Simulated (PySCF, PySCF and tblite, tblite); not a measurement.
**C₉H₈: conformers and averaged spectra**

Aim: find the conformers of C₉H₈ (`C1=C(c2ccccc2)C1`), weigh them, and average their properties.

Computed with tblite 0.8.0 (tight binding) and PySCF 2.14.0 (DFT, with response routines of our own); each step states its level. Atoms count from 0 throughout.

### Step 1. The molecule as given

17 atoms, charge 0, multiplicity 1; geometry from: MMFF94s geometry.

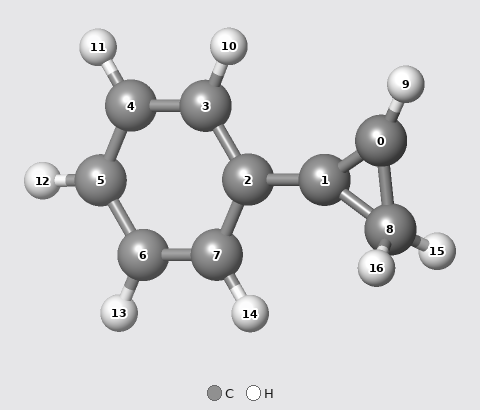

The starting geometry (carbon grey, hydrogen white), atoms numbered.

### Step 2. GFN2-xTB relaxation, conformer 1

What the job is given:

```
{"job": {"xc": "GFN2-xTB", "basis": "xTB", "kind": "relax"}, "charge": 0, "multiplicity": 1}
C     -2.720300    -0.595900     0.243200
C     -1.574200    -0.012300     0.086400
C     -0.142600    -0.072500     0.015200
C      0.522100    -1.281500     0.116000
C      1.915500    -1.340200     0.048900
C      2.640600    -0.167700    -0.157600
C      1.982700     1.056300    -0.272100
C      0.594400     1.106400    -0.180900
C     -2.724000     0.826900     0.063400
H     -3.297600    -1.480100     0.397900
H     -0.035400    -2.213300     0.276400
H      2.427700    -2.294600     0.132000
H      3.724700    -0.203800    -0.209500
H      2.552400     1.967400    -0.424300
H      0.081800     2.070200    -0.273600
H     -3.038000     1.205000    -0.889900
H     -2.916600     1.441700     0.936100
```

The run is started by

```sh
$ OMP_NUM_THREADS=1 python ens_run.py task.json out
```

This one command runs the whole study; its stages follow in the order run.

Output:

```text
step      E/eV     max force
  0    -632.19551    3.658
  1    -632.25547    4.025
  2    -632.40043    0.891
  3    -632.42119    0.393
  4    -632.43139    0.327
  5    -632.43981    0.245
  6    -632.44276    0.140
  7    -632.44526    0.094
  8    -632.44604    0.092
  9    -632.44694    0.098
 10    -632.44770    0.068
 11    -632.44824    0.047
 12    -632.44854    0.040
 13    -632.44875    0.033
 14    -632.44875    0.033
 15    -632.44883    0.030
 16    -632.44895    0.044
 17    -632.44898    0.033
 18    -632.44901    0.023
 19    -632.44907    0.011
 20    -632.44908    0.012
 21    -632.44911    0.015
 22    -632.44912    0.013
 23    -632.44914    0.009
 24    -632.44916    0.010
 25    -632.44918    0.013
 26    -632.44920    0.011
 27    -632.44921    0.008
 28    -632.44922    0.008
 29    -632.44923    0.009
 30    -632.44925    0.013
 31    -632.44928    0.015
 32    -632.44931    0.013
 33    -632.44934    0.013
 34    -632.44936    0.012
 35    -632.44937    0.010
 36    -632.44938    0.007
 37    -632.44939    0.007
 38    -632.44940    0.007
 39    -632.44940    0.005
 40    -632.44940    0.005
 41    -632.44941    0.002
```

The energy fell by 0.254 eV, and the atoms moved 0.04 Å (root mean square).

### Step 3. Shieldings, conformer 1: PBE0/pcSseg-1

What the job is given:

```
{"job": {"xc": "PBE0", "basis": "pcSseg-1", "kind": "nmr", "pop": true}, "charge": 0, "multiplicity": 1}
C     -2.717398    -0.623925     0.248393
C     -1.550818    -0.050897     0.100544
C     -0.128808    -0.092182     0.014299
C      0.555083    -1.306368     0.125434
C      1.932464    -1.336692     0.040301
C      2.646410    -0.163757    -0.154453
C      1.976308     1.044455    -0.265278
C      0.598281     1.084119    -0.182761
C     -2.742358     0.862764     0.061810
H     -3.322658    -1.483407     0.396123
H     -0.008150    -2.215088     0.278123
H      2.456211    -2.277859     0.125740
H      3.724148    -0.192261    -0.219547
H      2.533341     1.957782    -0.416732
H      0.068464     2.021721    -0.269231
H     -3.071688     1.278175    -0.885511
H     -2.955831     1.505451     0.910248
```

Output:

```text
coarse grid: 14736 points
cycle   1  E = -347.1289503262  dE =  1.733e+00  |g| = 3.688e-01  |ddm| = 4.164e+00
cycle   2  E = -347.1351155094  dE = -6.165e-03  |g| = 3.593e-01  |ddm| = 9.891e-01
cycle   3  E = -347.1686156720  dE = -3.350e-02  |g| = 3.809e-02  |ddm| = 4.192e-01
cycle   4  E = -347.1686769584  dE = -6.129e-05  |g| = 3.308e-02  |ddm| = 7.960e-02
cycle   5  E = -347.1689824084  dE = -3.054e-04  |g| = 5.666e-03  |ddm| = 4.432e-02
cycle   6  E = -347.1689899927  dE = -7.584e-06  |g| = 2.228e-03  |ddm| = 7.523e-03
final grid: 143848 points
cycle   7  E = -347.2230984085  dE = -3.584e-05  |g| = 8.426e-03  |ddm| = 5.361e-02
cycle   8  E = -347.2230872733  dE =  1.114e-05  |g| = 1.063e-02  |ddm| = 2.258e-02
cycle   9  E = -347.2231162911  dE = -2.902e-05  |g| = 2.664e-03  |ddm| = 1.414e-02
cycle  10  E = -347.2231180847  dE = -1.794e-06  |g| = 3.039e-04  |ddm| = 3.059e-03
cycle  11  E = -347.2231181018  dE = -1.706e-08  |g| = 1.404e-04  |ddm| = 4.461e-04
cycle  12  E = -347.2231181067  dE = -4.981e-09  |g| = 3.542e-05  |ddm| = 1.828e-04
cycle  13  E = -347.2231181070  dE = -2.680e-10  |g| = 1.721e-05  |ddm| = 5.314e-05
converged SCF energy = -347.2231181070

GIAO shielding tensors (ppm)
atom      isotropic    diamagn.    paramagn.     s11        s22        s33       span
  0 C       75.955     257.781    -181.826    -48.484     95.414    180.933    229.417
  1 C       60.362     246.060    -185.698    -74.562     96.553    159.094    233.657
  2 C       53.749     257.164    -203.415    -45.738     26.489    180.497    226.235
  3 C       50.094     248.895    -198.801    -58.021     38.300    170.003    228.025
  4 C       53.128     253.469    -200.342    -57.613     39.044    177.952    235.565
  5 C       52.334     253.212    -200.878    -57.586     36.893    177.695    235.280
  6 C       52.641     253.342    -200.701    -58.598     38.660    177.861    236.459
  7 C       49.981     249.642    -199.661    -47.612     28.945    168.609    216.221
  8 C      179.232     251.552     -72.320    143.179    150.748    243.770    100.591
  9 H       24.442      33.369      -8.927     21.567     23.905     27.853      6.286
 10 H       23.586      32.494      -8.908     19.431     22.749     28.578      9.147
 11 H       24.000      29.795      -5.795     20.596     24.454     26.951      6.355
 12 H       24.089      29.201      -5.113     20.878     24.547     26.842      5.964
 13 H       23.938      29.982      -6.044     20.603     24.291     26.921      6.319
 14 H       23.885      32.461      -8.576     19.866     23.539     28.250      8.384
 15 H       30.368      30.158       0.210     25.440     26.634     39.029     13.589
 16 H       30.369      30.165       0.204     25.439     26.637     39.029     13.590
```

Wall time 25 s (1 thread of AMD EPYC 7B13, shared host); peak memory 0.91 GiB.

This run: HOMO -6.42 eV, LUMO -1.23 eV; dipole 0.80 D.

### Step 4. Couplings, conformer 1: B3LYP/6-31G*+pcJ-1

Changed since step 3:

```diff
@@ -1,2 +1,2 @@
-{"job": {"xc": "PBE0", "basis": "pcSseg-1", "kind": "nmr", "pop": true}, "charge": 0, "multiplicity": 1}
+{"job": {"xc": "B3LYP", "basis": {"default": "6-31G*", "H": "pcJ-1"}, "nuclei": ["H", "F", "P", "Si", "B"], "kind": "j"}, "charge": 0, "multiplicity": 1}
 C     -2.717398    -0.623925     0.248393
```

Output:

```text
coarse grid: 14736 points
cycle   1  E = -347.7069444054  dE =  1.652e+00  |g| = 4.434e-01  |ddm| = 4.196e+00
cycle   2  E = -347.7091083576  dE = -2.164e-03  |g| = 4.493e-01  |ddm| = 9.974e-01
cycle   3  E = -347.7640476761  dE = -5.494e-02  |g| = 4.818e-02  |ddm| = 5.217e-01
cycle   4  E = -347.7642381839  dE = -1.905e-04  |g| = 3.814e-02  |ddm| = 9.218e-02
cycle   5  E = -347.7646576270  dE = -4.194e-04  |g| = 7.034e-03  |ddm| = 4.967e-02
cycle   6  E = -347.7646696783  dE = -1.205e-05  |g| = 2.915e-03  |ddm| = 9.276e-03
cycle   7  E = -347.7646719485  dE = -2.270e-06  |g| = 4.617e-04  |ddm| = 3.052e-03
final grid: 143848 points
cycle   8  E = -347.6923245741  dE = -4.219e-05  |g| = 6.457e-03  |ddm| = 4.027e-02
cycle   9  E = -347.6923240894  dE =  4.847e-07  |g| = 6.744e-03  |ddm| = 1.383e-02
cycle  10  E = -347.6923361180  dE = -1.203e-05  |g| = 8.355e-04  |ddm| = 7.271e-03
cycle  11  E = -347.6923362588  dE = -1.409e-07  |g| = 4.118e-04  |ddm| = 1.316e-03
cycle  12  E = -347.6923363029  dE = -4.403e-08  |g| = 8.020e-05  |ddm| = 4.789e-04
cycle  13  E = -347.6923363042  dE = -1.329e-09  |g| = 3.710e-05  |ddm| = 1.163e-04
cycle  14  E = -347.6923363045  dE = -3.512e-10  |g| = 1.024e-05  |ddm| = 4.661e-05
converged SCF energy = -347.6923363045

Indirect spin-spin couplings (Hz)
  i      j    bonds     total        FC       PSO       DSO        SD
  9 H   10 H    5      0.659     0.484    -0.389     0.564         -
  9 H   11 H    6     -0.305    -0.128     0.368    -0.545         -
  9 H   12 H    7      0.271     0.549     0.540    -0.818         -
  9 H   13 H    6     -0.598    -0.267     0.625    -0.955         -
  9 H   15 H    3     -1.705    -1.006     1.343    -2.042         -
  9 H   16 H    3     -1.705    -1.006     1.343    -2.043         -
 10 H   11 H    3      8.787     8.987     0.162    -0.362         -
 10 H   12 H    4      0.384     1.033     1.194    -1.843         -
 10 H   14 H    4      0.893     1.553     1.242    -1.903         -
 10 H   15 H    5     -0.565    -0.260     0.617    -0.923         -
 10 H   16 H    5     -0.565    -0.260     0.616    -0.921         -
 11 H   12 H    3      8.448     8.660     0.225    -0.438         -
 11 H   13 H    4      0.438     1.101     1.221    -1.884         -
 11 H   15 H    6     -0.221     0.067     0.561    -0.849         -
 11 H   16 H    6     -0.221     0.067     0.561    -0.849         -
 12 H   13 H    3      8.500     8.721     0.221    -0.441         -
 12 H   14 H    4      0.420     1.068     1.188    -1.837         -
 12 H   15 H    7     -0.584    -0.322     0.496    -0.758         -
 12 H   16 H    7     -0.585    -0.323     0.496    -0.758         -
 13 H   14 H    3      8.770     8.962     0.154    -0.346         -
 15 H   16 H    2      6.659     7.222     2.411    -2.974         -
```

Wall time 25 s (1 thread of AMD EPYC 7B13, shared host); peak memory 0.96 GiB.

Key values: HOMO -5.90 eV, LUMO -0.99 eV; dipole 0.88 D.

### Step 5. The ensemble: properties at PBE0/pcSseg-1

What the job is given:

```
{"job": {"study": "conf", "smiles": "C1=C(c2ccccc2)C1", "search": {"seed": 1359, "n_embed": 60, "ff_keep": 14, "window": 4.0, "nmax": 7, "temps": [150, 250, 298.15, 600, 800], "t_ref": 298.15, "order": 0.0005, "w0": 50.0}, "level": {"nmr": {"xc": "PBE0", "basis": "pcSseg-1"}, "j": {"xc": "B3LYP", "basis": {"default": "6-31G*", "H": "pcJ-1"}, "nuclei": ["H", "F", "P", "Si", "B"]}}, "kind": "conf"}, "charge": 0, "multiplicity": 1}
C     -2.717398    -0.623925     0.248393
C     -1.550818    -0.050897     0.100544
C     -0.128808    -0.092182     0.014299
C      0.555083    -1.306368     0.125434
C      1.932464    -1.336692     0.040301
C      2.646410    -0.163757    -0.154453
C      1.976308     1.044455    -0.265278
C      0.598281     1.084119    -0.182761
C     -2.742358     0.862764     0.061810
H     -3.322658    -1.483407     0.396123
H     -0.008150    -2.215088     0.278123
H      2.456211    -2.277859     0.125740
H      3.724148    -0.192261    -0.219547
H      2.533341     1.957782    -0.416732
H      0.068464     2.021721    -0.269231
H     -3.071688     1.278175    -0.885511
H     -2.955831     1.505451     0.910248
```

Output:

```text
conformer  sym    E(xTB)   E(DFT)   G(298.15 K)  weight  dipole/D
    1     Cs      0.000    0.000    0.000   1.0000    0.798

mean shielding (ppm) by class
class atoms           150 K      250 K   298.15 K      600 K      800 K
  0 C  0             75.955     75.955     75.955     75.955     75.955
  1 C  1             60.362     60.362     60.362     60.362     60.362
  2 C  2             53.749     53.749     53.749     53.749     53.749
  3 C  3,7           50.037     50.037     50.037     50.037     50.037
  4 C  4,6           52.884     52.884     52.884     52.884     52.884
  5 C  5             52.334     52.334     52.334     52.334     52.334
  6 C  8            179.232    179.232    179.232    179.232    179.232
  7 H  9             24.442     24.442     24.442     24.442     24.442
  8 H  10,14         23.736     23.736     23.736     23.736     23.736
  9 H  11,13         23.969     23.969     23.969     23.969     23.969
 10 H  12            24.089     24.089     24.089     24.089     24.089
 11 H  15,16         30.368     30.368     30.368     30.368     30.368
```

The search (ETKDG and KDG, MMFF94s, GFN2-xTB) embedded 60 structures, kept 2 distinct ones after the force field and 1 after xTB; 1 was carried on (window 4.0 kcal/mol at the search's own energies). Energies: PBE0/pcSseg-1 with D3(BJ).

Conformer by conformer (298 K):

```csv
no.,group,mirror pair,ΔE xTB,ΔE DFT,ΔG,weight (%),μ (D),C8–C1–C2–C3 (°),"A, B, C (GHz)"
1,Cs,no,0.00,0.00,0.00,100.0,0.80,180,"4.64, 1.12, 0.91"
```

Energies in kcal/mol. ΔG holds xTB vibrations and rotation, symmetry numbers and mirror pairs.

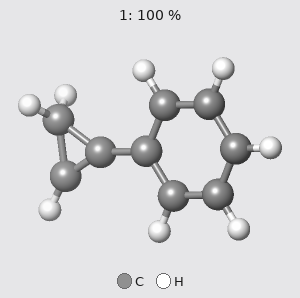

The one conformer.

Shifts against references run at the same level ($^{13}$C TMS 186.9, $^{1}$H TMS 31.72 ppm of shielding), by class of atoms, at 298 K:

```
   atoms                               environment  average
  C3, C7                               aromatic CH    136.9
      C5                               aromatic CH    134.6
  C4, C6                               aromatic CH    134.0
      C2               substituted aromatic carbon    133.2
      C1           fully substituted alkene carbon    126.6
      C0                                 alkene CH    111.0
      C8                three-membered-ring carbon      7.7
H10, H14                hydrogen on an aromatic CH     7.98
H11, H13                hydrogen on an aromatic CH     7.75
     H12                hydrogen on an aromatic CH     7.63
      H9                  hydrogen on an alkene CH     7.27
H15, H16  hydrogen on a three-membered-ring carbon     1.35
```

Couplings (Hz, B3LYP/6-31G*+pcJ-1; one pair named for each class, the eight largest averages at most for each number of bonds), from conformers that hold 100 % of the weight:

| pair | bonds | average |
| --- | --- | --- |
| H15–H16 | 2 | 6.7 |
| H10–H11 | 3 | 8.8 |
| H11–H12 | 3 | 8.5 |
| H9–H15 | 3 | -1.7 |
| H10–H14 | 4 | 0.9 |

Effective distances for nuclear Overhauser effects, ⟨r⁻⁶⟩^(−1/6) as a mean over all pairs of two classes, so longer than the nearest pair where a class holds remote atoms (Å): H11···H12 2.47; H10···H11 2.77; H9···H15 3.05; H10···H15 3.63; H9···H10 3.75.

[end of part 1 of 2]
